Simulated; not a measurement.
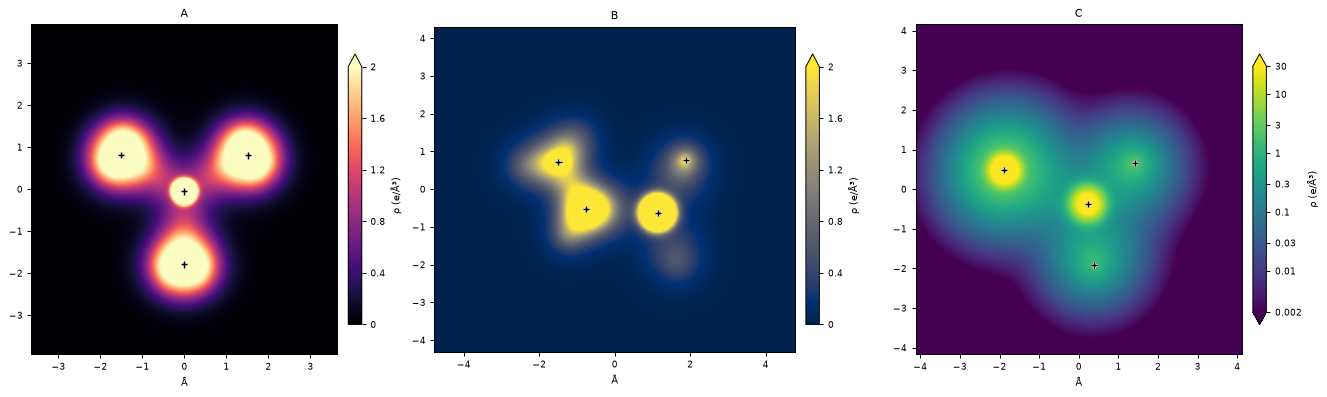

The electron density of 3 systems, each on a plane through atoms (crosses mark nuclei in the plane).

These are results of an electronic-structure code, RKS PBE0-D4/def2-TZVPP, not measurements.

System 1: BCl3···CH4, the plane of atoms Cl4, B1 and Cl6. The product side of a reaction path; geometry: PBE0-D4/def2-TZVP.

```
atom    x (Å)    y (Å)    z (Å)
   B  -0.1664  -1.9796   0.5139
   C   0.1324   1.5841  -0.4114
  Cl  -0.8039  -2.2788  -1.0737
  Cl  -1.2287  -1.5016   1.8020
   H   0.9362   0.9164  -0.1014
  Cl   1.5349  -2.1652   0.8154
   H  -0.8182   1.0517  -0.3982
   H   0.3315   1.9433  -1.4205
   H   0.0824   2.4297   0.2739
```

System 2: AlBrH2···H2, the plane of atoms H4, Al1 and Br6. The product side of a reaction path; geometry: PBE0-D4/def2-TZVP.

```xyz
6

Al   -0.6318   -0.3204   -0.1364
H     1.6134   -0.0700    0.2657
H    -0.2570   -0.9116   -1.5486
H    -0.7190   -1.1664    1.1907
H     1.3844    0.6496    0.2939
Br   -1.3900    1.8188   -0.0652
```

System 3: CH8AlN, the plane of atoms Al1, N2 and C3. A transition-state structure; geometry: PBE0-D4/def2-TZVP.

```xyz
11

Al   -1.1954    0.9465   -0.0730
N     0.0542   -0.3388    0.5356
C     0.8777   -1.1395   -0.3524
H    -2.3078    1.3143    0.9943
H    -1.3760    1.0228   -1.6461
H     0.4601    1.0371    0.5819
H     0.2597    1.9719    0.3446
H    -0.0874   -0.7780    1.4346
H     1.1408   -0.5486   -1.2345
H     0.3622   -2.0383   -0.7103
H     1.8119   -1.4490    0.1254
```

> Which map belongs to which system?

Panel A is system 1, BCl3···CH4: the plane holds B and Cl. B–Cl (1.74 Å): the density is about 1.4 e/Å³ at the midpoint. Panel B is system 3, CH8AlN: the plane holds Al, N, C and H. C–N (1.45 Å): the density is about 1.9 e/Å³ at the midpoint. Panel C is system 2, AlBrH2···H2: the plane holds Al, H and Br. Al–Br (2.27 Å): ρ is about 0.64 e/Å³ halfway.

Time and hardware: 3 timed runs behind this (PBE0-D4/def2-TZVPP; inputs of 6 to 11 atoms) needed 2.1 to 4 s of wall time each, on 2 to 4 threads of Intel Xeon Platinum 8375C or Intel Xeon Platinum 8488C. Launch command of the longest: `dft run in.yaml --threads 2 --pin off --events-out ev --progress --plain --max-ram 4352MiB`. The hosts were shared, and the program was a development build.
